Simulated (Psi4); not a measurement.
Excited-state calculation, with input and output: SiH3Cl

SiH3Cl, SMILES [H][Si]([H])([H])Cl, computed with TDDFT (PBE)/def2-TZVPD, RKS (Psi4 1.11).

The geometry comes from this level: GFN2-xTB.

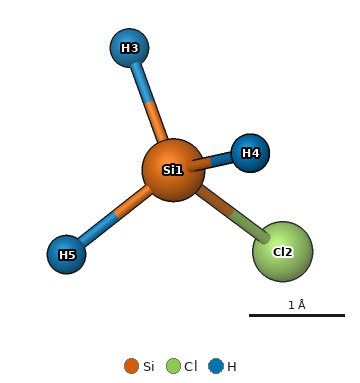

The structure (ball-and-stick view, seen at a tilt; atoms are numbered from 1 in the order of the input). Bond lengths as drawn: Cl–Si 2.01 Å and H–Si 1.46 Å.

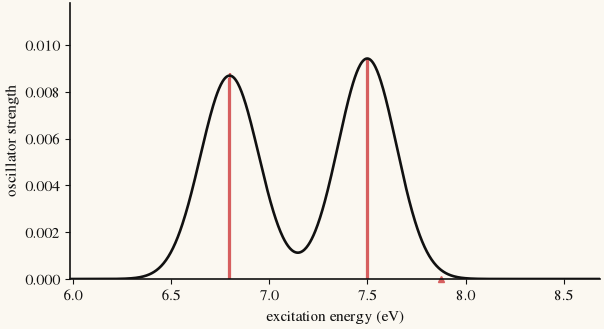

Computed excitations as sticks (degenerate states added up, dark ones marked on the axis), with a Gaussian envelope of 0.35 eV full width at half maximum, scaled to the tallest. Of the 5 states the lowest lies at 6.80 eV (f = 0.009); the strongest line is at 7.50 eV, or 165 nm (f = 0.009).

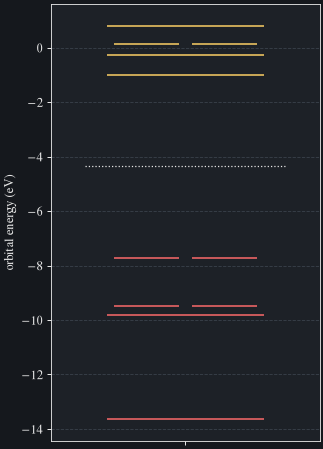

Orbital energies near the frontier; the dotted line parts filled from empty levels, and levels within 0.02 eV of each other stand side by side. Highest filled −7.71 eV, lowest empty −1.00 eV, 6.71 eV apart.

The input and output of the run follow.

Input file (run.py)
```python
import psi4

psi4.set_memory('1600 MB')
psi4.set_num_threads(1)
psi4.core.set_output_file('output.dat', False)

geom = psi4.geometry("""
0 1
Si     0.000290     0.001940    -0.129410
Cl     0.010690    -0.020840     1.880630
H      1.382330     0.011210    -0.594910
H     -0.700750     1.203700    -0.566480
H     -0.692550    -1.196020    -0.589840
symmetry c1
""")

psi4.set_options(dict(basis='def2-TZVPD', puream=True, scf_type='pk', dft_radial_points=99, dft_spherical_points=590, save_jk=True))

from psi4.driver.procrouting.response.scf_response import tdscf_excitations
result, w = psi4.energy("pbe", return_wfn=True)
states = tdscf_excitations(w, states=5, tda=False)
for k, s in enumerate(states, 1):
    print(f"root {k}: {s['EXCITATION ENERGY'] * 27.211386:.4f} eV  f = {s['OSCILLATOR STRENGTH (LEN)']:.4f}  {s['SYMMETRY']}")
print(f'total energy {result:.8f} hartree = {result * 27.211386:.5f} eV')
for k, v in sorted(psi4.core.scalar_variables().items()):
    print(f'{k:45s} {v:18.10f}')
```

Launched with:
```bash
python run.py
```

Log
```
=> Loading Basis Set <=

    Name: DEF2-TZVPD
    Role: ORBITAL
    Keyword: BASIS

         ---------------------------------------------------------
                                   SCF
                              RKS Reference
                        1 Threads,   1525 MiB Core
         ---------------------------------------------------------

  ==> Geometry <==

    Molecular point group: c1
    Full point group: C1

    Geometry (in Angstrom), charge = 0, multiplicity = 1:

       Center              X                  Y                   Z               Mass
    ------------   -----------------  -----------------  -----------------  -----------------
         SI          -0.005331929596     0.011875504719    -1.044655238919    27.976926534650
         CL           0.005068070404    -0.010904495281     0.965384761081    34.968852682000
         H            1.376708070404     0.021145504719    -1.510155238919     1.007825032230
         H           -0.706371929596     1.213635504719    -1.481725238919     1.007825032230
         H           -0.698171929596    -1.186084495281    -1.505085238919     1.007825032230

  Running in c1 symmetry.

  Rotational constants: A =      2.90331  B =      0.23147  C =      0.23147 [cm^-1]
  Rotational constants: A =  87038.93856  B =   6939.36288  C =   6939.16764 [MHz]
  Nuclear repulsion =   88.098848297496644

  Charge       = 0
  Multiplicity = 1
  Electrons    = 34
  Nalpha       = 17
  Nbeta        = 17

  ==> Algorithm <==

  SCF Algorithm Type is PK.
  DIIS enabled.
  MOM disabled.
  Fractional occupation disabled.
  Guess Type is SAD.
  Energy threshold   = 1.00e-06
  Density threshold  = 1.00e-06
  Integral threshold = 1.00e-12

  ==> Primary Basis <==

  Basis Set: DEF2-TZVPD
    Blend: DEF2-TZVPD
    Number of shells: 46
    Number of basis functions: 116
    Number of Cartesian functions: 128
    Spherical Harmonics?: true
    Max angular momentum: 3

  ==> DFT Potential <==

   => LibXC <=

    Version 7.1.2

   => Composite Functional: PBE <=

    PBE GGA Exchange-Correlation Functional

    Deriv               =              1
    GGA                 =           TRUE
    Meta                =          FALSE

    Exchange Hybrid     =          FALSE
    MP2 Hybrid          =          FALSE

   => Exchange Functionals <=

    1.0000     XC_GGA_X_PBE

   => Correlation Functionals <=

    1.0000     XC_GGA_C_PBE

   => LibXC Density Thresholds  <==

    XC_GGA_C_PBE:  1.00E-12
    XC_GGA_X_PBE:  1.00E-15

   => Molecular Quadrature <=

    Radial Scheme          =       TREUTLER
    Pruning Scheme         =           NONE
    Nuclear Scheme         =       TREUTLER

    Blocking Scheme        =         OCTREE
    BS radius alpha        =              1
    Pruning alpha          =              1
    Radial Points          =             99
    Spherical Points       =            590
    Total Points           =         281560
    Total Blocks           =           2107
    Max Points             =            256
    Max Functions          =            116
    Weights Tolerance      =       1.00E-15

  ==> Integral Setup <==

  Using in-core PK algorithm.
   Calculation information:
      Number of atoms:                   5
      Number of AO shells:              46
      Number of primitives:             80
      Number of atomic orbitals:       128
      Number of basis functions:       116

      Integral cutoff                 1.00e-12
      Number of threads:                 1

  Performing in-core PK
  Using 46056582 doubles for integral storage.
  We computed 560368 shell quartets total.
  Whereas there are 584821 unique shell quartets.

  ==> DiskJK: Disk-Based J/K Matrices <==

    J tasked:                  Yes
    K tasked:                   No
    wK tasked:                  No
    Memory [MiB]:             1029
    Schwarz Cutoff:          1E-12

  Cached 12.5% of DFT collocation blocks in 0.102 [GiB].

  Minimum eigenvalue in the overlap matrix is 2.6052311677E-04.
  Reciprocal condition number of the overlap matrix is 3.5794985825E-05.
    Using symmetric orthogonalization.

  ==> Pre-Iterations <==

  SCF Guess: Superposition of Atomic Densities via on-the-fly atomic UHF (no occupation information).

   -------------------------
    Irrep   Nso     Nmo
   -------------------------
     A        116     116
   -------------------------
    Total     116     116
   -------------------------

  ==> Iterations <==

                        Total Energy        Delta E     RMS |[F,P]|

   @RKS iter SAD:  -751.00963522363247   -7.51010e+02   0.00000e+00
   @RKS iter   1:  -751.11495802099216   -1.05323e-01   4.17632e-03 ADIIS/DIIS
   @RKS iter   2:  -751.11048902489836    4.46900e-03   3.90823e-03 ADIIS/DIIS
   @RKS iter   3:  -751.20208897199052   -9.15999e-02   8.01965e-04 ADIIS/DIIS
   @RKS iter   4:  -751.20667385597233   -4.58488e-03   1.55757e-04 ADIIS/DIIS
   @RKS iter   5:  -751.20681495287124   -1.41097e-04   6.29879e-05 DIIS
   @RKS iter   6:  -751.20684541959281   -3.04667e-05   8.10181e-06 DIIS
   @RKS iter   7:  -751.20684589771645   -4.78124e-07   1.01812e-06 DIIS
   @RKS iter   8:  -751.20684590631311   -8.59666e-09   2.65036e-07 DIIS
  Energy and wave function converged.

  ==> Post-Iterations <==

   Electrons on quadrature grid:
      Ntotal   =   33.9999998368 ; deviation = -1.632e-07

    Orbital Energies [Eh]
    ---------------------

    Doubly Occupied:

       1A   -100.659480     2A    -65.428605     3A     -9.175696
       4A     -6.995959     5A     -6.990027     6A     -6.990020
       7A     -5.076774     8A     -3.489116     9A     -3.485144
      10A     -3.485143    11A     -0.765308    12A     -0.501199
      13A     -0.360396    14A     -0.348707    15A     -0.348667
      16A     -0.283458    17A     -0.283292

    Virtual:

      18A     -0.036739    19A     -0.009629    20A      0.005307
      21A      0.005521    22A      0.029937    23A      0.035542
      24A      0.035546    25A      0.072415    26A      0.072563
      27A      0.089457    28A      0.103974    29A      0.104185
      30A      0.106720    31A      0.155437    32A      0.155590
      33A      0.155702    34A      0.178695    35A      0.178927
      36A      0.186030    37A      0.196039    38A      0.196102
      39A      0.222568    40A      0.275785    41A      0.289752
      42A      0.289959    43A      0.299261    44A      0.299440
      45A      0.306794    46A      0.344047    47A      0.361599
      48A      0.361740    49A      0.403071    50A      0.404314
      51A      0.404548    52A      0.437021    53A      0.440780
      54A      0.440912    55A      0.545237    56A      0.545522
      57A      0.591413    58A      0.591895    59A      0.595754
      60A      0.595904    61A      0.611230    62A      0.646206
      63A      0.646920    64A      0.647875    65A      0.746045
      66A      0.927775    67A      0.998099    68A      0.999501
      69A      0.999784    70A      1.056272    71A      1.056501
      72A      1.113232    73A      1.115846    74A      1.115999
      75A      1.182621    76A      1.269461    77A      1.270031
      78A      1.276796    79A      1.449588    80A      1.449653
      81A      1.667725    82A      1.777073    83A      1.777708
      84A      1.831924    85A      1.832080    86A      1.840238
      87A      1.863936    88A      1.863942    89A      1.918598
      90A      1.919008    91A      1.948829    92A      1.986902
      93A      2.022779    94A      2.070183    95A      2.152773
      96A      2.154510    97A      2.288616    98A      2.288935
      99A      2.333081   100A      2.334400   101A      2.336987
     102A      2.360477   103A      2.548380   104A      2.549396
     105A      2.708403   106A      2.873631   107A      2.881363
     108A      2.881524   109A      6.143010   110A      6.143146
     111A      6.230860   112A     10.556449   113A     10.644749
     114A     10.644983   115A     11.206585   116A     25.126112

    Final Occupation by Irrep:
              A
    DOCC [    17 ]
    NA   [    17 ]
    NB   [    17 ]

  @RKS Final Energy:  -751.20684590631311

   => Energetics <=

    Nuclear Repulsion Energy =             88.0988482974966445
    One-Electron Energy =               -1213.9074423550982829
    Two-Electron Energy =                 424.5724247337109318
    DFT Exchange-Correlation Energy =     -49.9706765824224988
    Empirical Dispersion Energy =           0.0000000000000000
    VV10 Nonlocal Energy =                  0.0000000000000000
    Total Energy =                       -751.2068459063131058

Computation Completed

Properties will be evaluated at   0.000000,   0.000000,   0.000000 [a0]

Properties computed using the SCF density matrix

 Multipole Moments:

 ------------------------------------------------------------------------------------
     Multipole            Electronic (a.u.)      Nuclear  (a.u.)        Total (a.u.)
 ------------------------------------------------------------------------------------

 L = 1.  Multiply by 2.5417464519 to convert [e a0] to [Debye]
 Dipole X            :          0.0302780           -0.0308509           -0.0005729
 Dipole Y            :         -0.0502785            0.0558927            0.0056142
 Dipole Z            :          4.6981022           -5.1222881           -0.4241858
 Magnitude           :                                                    0.4242234

 ------------------------------------------------------------------------------------

	total time  =         12 seconds =       0.20 minutes

******************************************************************************************
**********                               WARNING                                **********
**********       The names of excited state variables changed between 1.5       **********
**********     and 1.6. For a quick solution, remove the symmetry specifier     **********
**********   from the variable name. For full details, see 'Notes on Psivars'   **********
**********                        in the documentation.                         **********
******************************************************************************************

         ---------------------------------------------------------
                         TDSCF excitation energies
         ---------------------------------------------------------

  ==> Options <==

     Residual threshold  : 1.0000e-04
     Initial guess       : denominators
     Reference           : RHF
     Solver type         : RPA (Hamiltonian)

  ==> Requested Excitations <==

      5 singlet states with A symmetry

  ==> Seeking the lowest 5 singlet states with A symmetry

                        Generalized Hamiltonian Solver

  ==> Options <==

    Max number of iterations        = 60
    Eigenvector tolerance           = 1.0000e-04
    Max number of expansion vectors = 1000

  => Iterations <=
                              Max[D[value]]     Max[|R|]   # vectors
  HamiltonianSolver iter   1:   2.89674e-01  8.53494e-02     20
  HamiltonianSolver iter   2:   1.49300e-03  4.11168e-02     25
  HamiltonianSolver iter   3:   2.39390e-04  1.53791e-02     35
  HamiltonianSolver iter   4:   2.13960e-05  6.44384e-03     45
  HamiltonianSolver iter   5:   2.70563e-06  2.62831e-03     55
  HamiltonianSolver iter   6:   4.31274e-07  9.97069e-04     65
  HamiltonianSolver iter   7:   6.07567e-08  4.12713e-04     75
  HamiltonianSolver iter   8:   1.05101e-08  1.96071e-04     85
  HamiltonianSolver iter   9:   2.30661e-09  9.34403e-05     93      Converged

******************************************************************************************
**********                               WARNING                                **********
**********  Length-gauge rotatory strengths are **NOT** gauge-origin invariant  **********
******************************************************************************************

                                    Excitation Energy         Total Energy        Oscillator Strength             Rotatory Strength
     #   Sym: GS->ES (Trans)        au              eV              au          au (length)    au (velocity)    au (length)    au (velocity)
    ---- -------------------- --------------- --------------- --------------- --------------- --------------- --------------- ---------------
     1        A->A (1 A)       0.24975         6.79591        -750.95710       0.0086          0.0081          0.0000          0.0000
     2        A->A (1 A)       0.24993         6.80088        -750.95692       0.0088          0.0083         -0.0000         -0.0000
     3        A->A (1 A)       0.27550         7.49687        -750.93134       0.0094          0.0094         -0.0000         -0.0000
     4        A->A (1 A)       0.27568         7.50159        -750.93117       0.0094          0.0094          0.0000          0.0000
     5        A->A (1 A)       0.28941         7.87512        -750.91744       0.0000          0.0000          0.0000          0.0000

Contributing excitations and de-excitations
Only contributions with abs(coeff) > 1.00e-01 will be printed:

Excited State    1 (1 A):   0.24975 au   182.44 nm f = 0.0086
  Sums of squares: Xssq =  1.000326e+00; Yssq =  3.263788e-04; Xssq - Yssq =  1.000000e+00
     17a  ->  18a     0.997440 (99.489%)

Excited State    2 (1 A):   0.24993 au   182.31 nm f = 0.0088
  Sums of squares: Xssq =  1.000327e+00; Yssq =  3.271438e-04; Xssq - Yssq =  1.000000e+00
     16a  ->  18a     0.997366 (99.474%)

Excited State    3 (1 A):   0.27550 au   165.38 nm f = 0.0094
  Sums of squares: Xssq =  1.000221e+00; Yssq =  2.209840e-04; Xssq - Yssq =  1.000000e+00
     17a  ->  19a     0.992390 (98.484%)

Excited State    4 (1 A):   0.27568 au   165.28 nm f = 0.0094
  Sums of squares: Xssq =  1.000222e+00; Yssq =  2.217880e-04; Xssq - Yssq =  1.000000e+00
     16a  ->  19a     0.992168 (98.440%)

Excited State    5 (1 A):   0.28941 au   157.44 nm f = 0.0000
  Sums of squares: Xssq =  1.000049e+00; Yssq =  4.938269e-05; Xssq - Yssq =  1.000000e+00
     16a  ->  20a     0.709532 (50.343%)
     17a  ->  21a    -0.702846 (49.399%)

******************************************************************************************
**********                               WARNING                                **********
**********       The names of excited state variables changed between 1.5       **********
**********     and 1.6. For a quick solution, remove the symmetry specifier     **********
**********   from the variable name. For full details, see 'Notes on Psivars'   **********
**********                        in the documentation.                         **********
******************************************************************************************
```

Standard output
```
root 1: 6.7959 eV  f = 0.0086  A
root 2: 6.8009 eV  f = 0.0088  A
root 3: 7.4969 eV  f = 0.0094  A
root 4: 7.5016 eV  f = 0.0094  A
root 5: 7.8751 eV  f = 0.0000  A
total energy -751.20684591 hartree = -20441.37945 eV
CURRENT ENERGY                                   -751.2068459063
CURRENT REFERENCE ENERGY                         -751.2068459063
DD SOLVATION ENERGY                                 0.0000000000
DFT FUNCTIONAL TOTAL ENERGY                      -751.2068459063
DFT TOTAL ENERGY                                 -751.2068459063
DFT VV10 ENERGY                                     0.0000000000
DFT XC ENERGY                                     -49.9706765824
GRID ELECTRONS ALPHA                               16.9999999184
GRID ELECTRONS BETA                                16.9999999184
GRID ELECTRONS TOTAL                               33.9999998368
NUCLEAR REPULSION ENERGY                           88.0988482975
ONE-ELECTRON ENERGY                             -1213.9074423551
PCM POLARIZATION ENERGY                             0.0000000000
PE ENERGY                                           0.0000000000
SCF ITERATION ENERGY                             -751.2068459063
SCF ITERATIONS                                      8.0000000000
SCF TOTAL ENERGY                                 -751.2068459063
TWO-ELECTRON ENERGY                               424.5724247337
XC GRID RADIAL POINTS                              99.0000000000
XC GRID SPHERICAL POINTS                          590.0000000000
XC GRID TOTAL POINTS                           281560.0000000000
```

Results in brief

| quantity | value |
| --- | --- |
| outcome | converged |
| total energy | −751.206846 hartree |
| basis functions | 116 |
| HOMO | −7.71 eV |
| LUMO | −1.00 eV |
| dipole moment | 1.08 D |
| lowest excitation | 6.80 eV |
| hardware | 1 thread of Intel Xeon (Sapphire Rapids), 64 GiB of memory available, shared host |
| wall time | 77 s |
| peak memory | 0.7 GiB |
